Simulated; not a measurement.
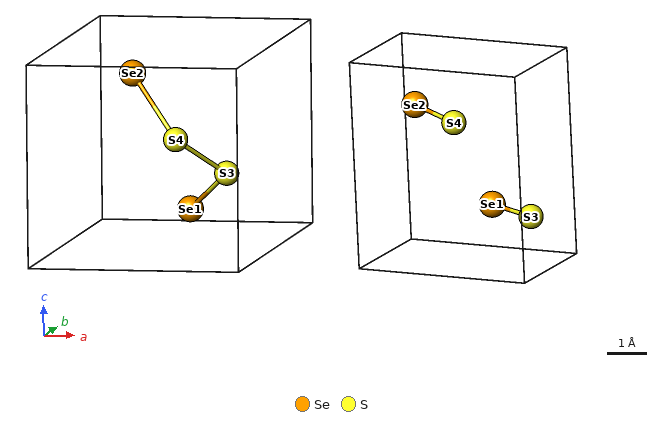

Two geometries of solid SeS (built on the random type) (coarse preliminary run), drawn at one scale. One is the start of a relaxation, the other its converged end. The picture is a ball-and-stick view of the cell of the calculation, seen slightly off an axis.

Theory: DFT PBE, scalar-relativistic, plane waves, PAW. Set-up: plane-wave cutoff 420 eV; k-point mesh 4 × 4 × 4; occupations gaussian; smearing width 0.1 eV; no spin polarisation; cell and atoms relaxed; force threshold 0.04 eV/Å; at most 70 steps.

Q: Which of the two is the end point?

A: The left one is the relaxed one. Case: random cell with space group C2 (No. 5). The largest moves relative to the cell, 1.08 Å, are those of S3 and S4. S4 goes along [1 2 −3]. Largest moves by element: S 1.08 Å, Se 0.83 Å. The volume changes by +55.0 %, with a = b 4.323 → 5.485 Å (+26.9 %), c 5.665 → 5.541 Å (−2.2 %), α 98.3° → 92.7°, β 98.3° → 92.7°, γ 69.9° → 65.8°. Near-neighbour distances that change, for instance: S3–S4 3.904 → 2.048 Å, Se1–S4 2.948 → 3.931 Å, Se1–Se2 3.320 → 2.356 Å, Se1–S3 1.702 → 2.234 Å. New near contacts form: S3–S4 (3.90 → 2.05 Å), Se1–Se2 (3.32 → 2.36 Å). The space group stays C2 (No. 5). The energy falls by 1712 meV per atom in 29 accepted moves (33 points after the start). The largest force component goes from 20 to 0.021 eV/Å. Pressure: 37.97 GPa at the start and −0.05 GPa at the end. The line search rejected the trial steps at points 15, 24 of the run, counted from 0. At 2 points the geometry stayed and the basis and grid were re-selected for the new cell (energy shift of 6.2 meV per atom at most each time).

Timing: the PBE cell relaxation behind this (4 atoms in its input) needed 3.4 min on one thread (processor not recorded). The program was a development build.
